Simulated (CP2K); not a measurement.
# triplet C3H5F: UBLYP-D3(BJ)/DZVP-MOLOPT-SR-GTH (core potential)

Wanted: the energy of triplet C3H5F. 

The results are computed with CP2K 2026.2.

### Step 1. The molecule

C3H5F: 9 atoms, total charge 0, spin state triplet. SMILES of the parent species: `C=CCF`. The coordinates come from a PBE0-D4/def2-TZVP relaxation. That shape belongs to the parent species and isn't relaxed for this state.

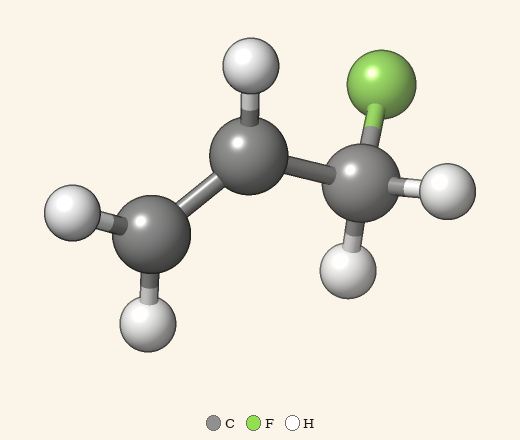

Viewed from a chosen angle; carbon grey, fluorine green, hydrogen white.

### Step 2. A single-point energy at UBLYP-D3(BJ)/DZVP-MOLOPT-SR-GTH (core potential)

File molecule.xyz:

```xyz
9

C     -0.578000     1.122500    -0.608000
C      0.352500     0.215400    -0.353400
C      0.200500    -0.852800     0.668500
F      0.430500    -2.098200     0.102300
H     -0.422500     1.909200    -1.336700
H     -1.531700     1.114000    -0.089100
H      1.299800     0.230700    -0.886500
H      0.929800    -0.730800     1.477200
H     -0.806800    -0.852300     1.094700
```

File job.inp:

```
&GLOBAL
   PROJECT_NAME job
   RUN_TYPE ENERGY
   PRINT_LEVEL MEDIUM
&END GLOBAL

&FORCE_EVAL
   METHOD QUICKSTEP
   &DFT
      BASIS_SET_FILE_NAME BASIS_MOLOPT
      POTENTIAL_FILE_NAME GTH_POTENTIALS
      MULTIPLICITY 3
      SPIN_POLARIZED T
      &QS
         METHOD GPW
         EPS_DEFAULT 1.0E-10
      &END QS
      &MGRID
         CUTOFF 400
         REL_CUTOFF 50
         NGRIDS 4
      &END MGRID
      &POISSON
         PERIODIC NONE
         POISSON_SOLVER MULTIPOLE
      &END POISSON
      &SCF
         SCF_GUESS ATOMIC
         EPS_SCF 1.0E-06
         MAX_SCF 30
         &OT
            MINIMIZER CG
            PRECONDITIONER FULL_SINGLE_INVERSE
         &END OT
         &OUTER_SCF
            EPS_SCF 1.0E-06
            MAX_SCF 5
         &END OUTER_SCF
      &END SCF
      &XC
         &XC_FUNCTIONAL BLYP
         &END XC_FUNCTIONAL
         &VDW_POTENTIAL
            POTENTIAL_TYPE PAIR_POTENTIAL
            &PAIR_POTENTIAL
               TYPE DFTD3(BJ)
               PARAMETER_FILE_NAME dftd3.dat
               REFERENCE_FUNCTIONAL BLYP
               R_CUTOFF 15
            &END PAIR_POTENTIAL
         &END VDW_POTENTIAL
      &END XC
      &PRINT
         &MOMENTS
            PERIODIC F
            REFERENCE COM
            MAX_MOMENT 1
         &END MOMENTS
         &MO_CUBES
            NLUMO 5
            NHOMO -1
            WRITE_CUBE F
         &END MO_CUBES
         &HIRSHFELD OFF
         &END HIRSHFELD
      &END PRINT
   &END DFT
   &SUBSYS
      &CELL
         ABC 9.8 11 9.8
         PERIODIC NONE
      &END CELL
      &TOPOLOGY
         COORD_FILE_NAME molecule.xyz
         COORD_FILE_FORMAT XYZ
         &CENTER_COORDINATES
         &END CENTER_COORDINATES
      &END TOPOLOGY
      &KIND C
         BASIS_SET DZVP-MOLOPT-SR-GTH-q4
         POTENTIAL GTH-BLYP-q4
      &END KIND
      &KIND F
         BASIS_SET DZVP-MOLOPT-SR-GTH-q7
         POTENTIAL GTH-BLYP-q7
      &END KIND
      &KIND H
         BASIS_SET DZVP-MOLOPT-SR-GTH-q1
         POTENTIAL GTH-BLYP-q1
      &END KIND
   &END SUBSYS
&END FORCE_EVAL
```

The run is started by

```bash
$ OMP_NUM_THREADS=1 cp2k.psmp -i job.inp -o job.out
```

The program printed:

```text
CP2K| version string:                                       CP2K version 2026.2
[...]
 GLOBAL| Method name                                                        CP2K
[...]
 GLOBAL| Run type                                                         ENERGY
[...]
 DFT| Spin unrestricted (spin-polarized) Kohn-Sham calculation               UKS
 DFT| Multiplicity                                                             3
[...]
 DFT| Charge                                                                   0
[...]
 FUNCTIONAL| BECKE88:
 FUNCTIONAL| LYP:
[...]
 QS| Method:                                                                 GPW
[...]
 QS| Density cutoff [a.u.]:                                                200.0
[...]
 QS| Relative density cutoff [a.u.]:                                        25.0
[...]
                             - Atoms:                                          9
[...]
                             - Spherical basis functions:                     77
[...]
 Number of electrons:                                                         13
[...]
     1 OT CG       0.80E-01    1.5     0.09887768       -40.9070446112 -4.09E+01
[...]
     9 OT CG       0.25E+00    1.6     0.00000096       -44.0270130064 -1.16E-09
  *** SCF run converged in     9 steps ***
[...]
  Overlap energy of the core charge distribution:               0.00000265755920
  Self energy of the core charge distribution:               -111.74542183151405
  Core Hamiltonian energy:                                     33.68012639378241
  Hartree energy:                                              45.72622415589345
  Exchange-correlation energy:                                -11.67757693639132
  Dispersion energy:                                           -0.01036744572358
  Total energy:                                               -44.02701300639387
[...]
                     Mulliken Population Analysis
 #  Atom  Element  Kind  Atomic population (alpha,beta) Net charge  Spin moment
       1     C        1         2.545118     1.547660    -0.092778     0.997458
       2     C        1         2.450659     1.528661     0.020680     0.921997
       3     C        1         2.011663     2.005929    -0.017592     0.005734
       4     F        2         3.622663     3.584080    -0.206743     0.038583
       5     H        3         0.473946     0.477115     0.048939    -0.003169
       6     H        3         0.476986     0.479809     0.043205    -0.002823
       7     H        3         0.468662     0.476107     0.055231    -0.007445
       8     H        3         0.482990     0.439599     0.077410     0.043391
       9     H        3         0.467314     0.461040     0.071647     0.006274
 # Total charge and spin       13.000000    11.000000    -0.000000     2.000000
[...]
  Dipole moment [Debye]
    X= -0.1920262E+00 Y=  0.1702066E+01 Z=  0.5489930E+00  Total=      1.7986933
[...]
 HOMO - LUMO gap [eV] :    2.322271
 ENERGY| Total FORCE_EVAL ( QS ) energy [hartree]            -44.027013006393865
[...]
```

Wall time 97 s (1 thread of Arm Neoverse V2, shared host); peak memory 1.1 GiB.

### Step 3. Outcome

Level: UBLYP-D3(BJ)/DZVP-MOLOPT-SR-GTH (core potential).

| quantity | value |
| --- | --- |
| total energy | -44.02701 Eh |
| dipole moment | 1.80 D |
| HOMO energy (highest over α and β) | -2.14 eV |
| dispersion energy | -27.22 kJ/mol |
| ⟨S²⟩ | 2.006 |
